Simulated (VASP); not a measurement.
# Band structures of MoSe₂ and WSe₂

MoSe₂ and WSe₂ in single layers of one structure, both calculated in VASP with the PBE functional and spin–orbit coupling. They differ in one element alone, Mo and W, which stand in one column of the periodic table. Each panel has its zero at its own valence-band top.

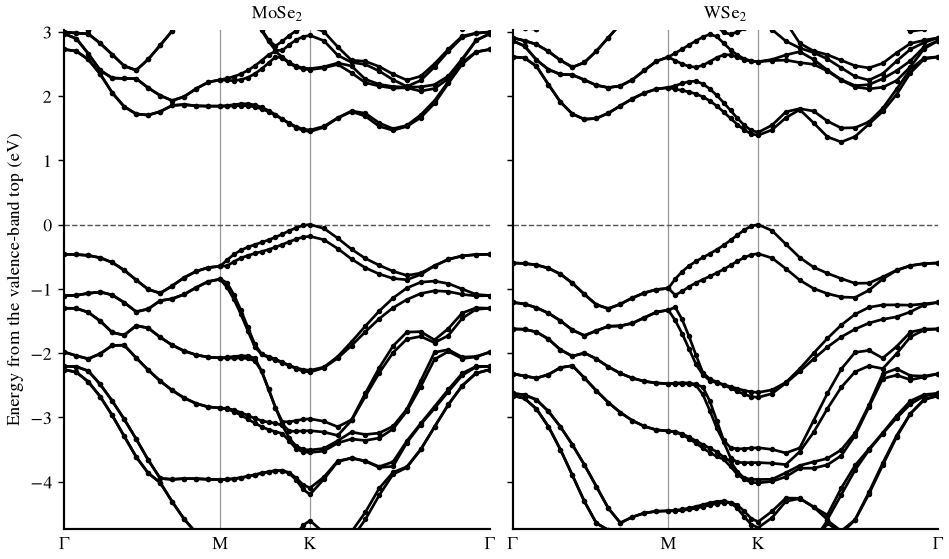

| compound | a (Å) | gap on the path (eV) | kind | valence top | conduction bottom |
| --- | --- | --- | --- | --- | --- |
| MoSe₂ | 3.28 | 1.45 | direct | K | K |
| WSe₂ | 3.28 | 1.28 | indirect | K | between K and Γ (about 46 % of the way from K) |

From MoSe₂ to WSe₂ the gap falls, from 1.45 to 1.28 eV. MoSe₂ is direct and WSe₂ is indirect. Spin–orbit coupling is included.

What the underlying runs cost (VASP, SCF and bands, PBE+D3(BJ), spin-orbit, 3 atoms, k-mesh 12×12×1, cutoff 350 eV), all on 4 MPI ranks of Intel Xeon 6975P-C (Granite Rapids), shared host:

| formula | wall time |
| --- | --- |
| MoSe2 | 48 s |
| WSe2 | 50 s |
